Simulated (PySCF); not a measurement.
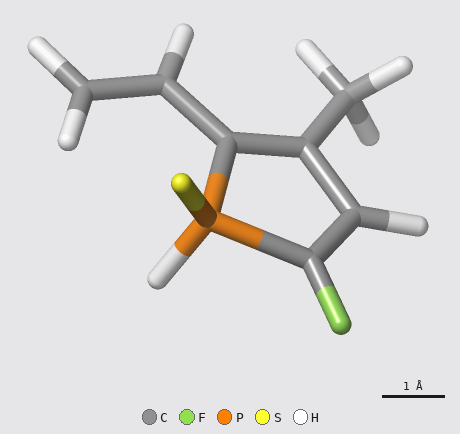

Starting structure of C7H8FPS. A stick model, seen from a free direction.

The start comes from GFN2-xTB. Its atoms were then displaced at random by about 0.01 Å.

Level of theory: PBE0-D3(BJ)/def2-SVP geometry optimisation, gas phase (PySCF 2.14.0, density-fitted response routines).

```xyz
18

C     2.8143   -0.2060   -0.0388
C     1.6867    0.5316   -0.2519
C     0.3560   -0.0065   -0.0444
C    -0.7966    0.6257   -0.0789
C    -1.0780    2.0603   -0.3623
C    -1.9778   -0.2246    0.2026
C    -1.6465   -1.5023    0.4828
F    -2.5095   -2.4643    0.7628
P     0.1359   -1.7811    0.3005
S     0.6660   -3.0978   -1.0216
H     2.7234   -1.2086    0.3040
H     3.7850    0.2165   -0.2065
H     1.7324    1.5713   -0.5981
H    -1.7308    2.1732   -1.2217
H    -1.6025    2.5078    0.4913
H    -0.1531    2.6258   -0.5147
H    -2.9767    0.1718    0.1968
H     0.5441   -1.9808    1.6123
```

### What does the optimiser find from here?

Over 8 geometry steps the energy falls by 22.3 kJ/mol. The atom that moves furthest after the best rigid fit is H11 (0.37 Å). Largest moves by element: H 0.37 Å, S 0.28 Å, C 0.15 Å, F 0.13 Å, P 0.09 Å. Among the contacts that change: C3–C4 1.315 → 1.366 Å, P9–H18 1.388 → 1.428 Å, C1–H11 1.063 → 1.094 Å, C1–C2 1.364 → 1.343 Å. Bond angles that change, for instance: C3–P9–H18 106.5° → 102.9°, C1–C2–H13 121.8° → 118.5°, C1–C2–C3 122.4° → 125.7°. The run took 2.5 min on 1 thread of Intel(R) Xeon(R) Platinum 8488C (shared host).

History of the run:

```tsv
step	E − E(0), kJ/mol
0	0.00
1	-20.51
2	-21.63
3	-22.02
4	-22.17
5	-22.22
6	-22.28
7	-22.30
8	-22.31
```

Final geometry:

```xyz
18

C     2.8446   -0.1593   -0.1744
C     1.6893    0.5247   -0.1956
C     0.3698   -0.0409   -0.0085
C    -0.8315    0.6065   -0.0581
C    -1.0366    2.0583   -0.3324
C    -2.0163   -0.2385    0.1772
C    -1.7306   -1.5239    0.4262
F    -2.5912   -2.4911    0.6605
P     0.0805   -1.8064    0.3609
S     0.7566   -3.2177   -0.7822
H     2.8723   -1.2441   -0.0360
H     3.7975    0.3522   -0.3258
H     1.7254    1.6056   -0.3690
H    -1.6651    2.1892   -1.2288
H    -1.5718    2.5376    0.5036
H    -0.0962    2.5981   -0.4938
H    -3.0325    0.1611    0.1429
H     0.4082   -1.8991    1.7475
```

The end point in the same view:

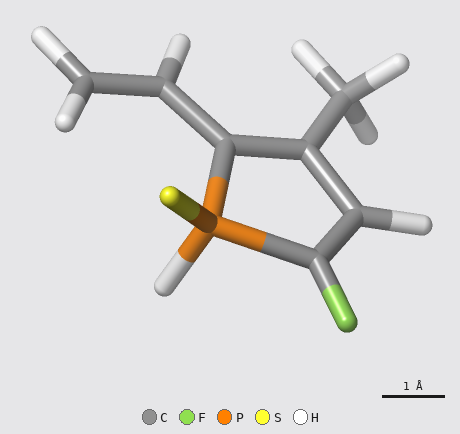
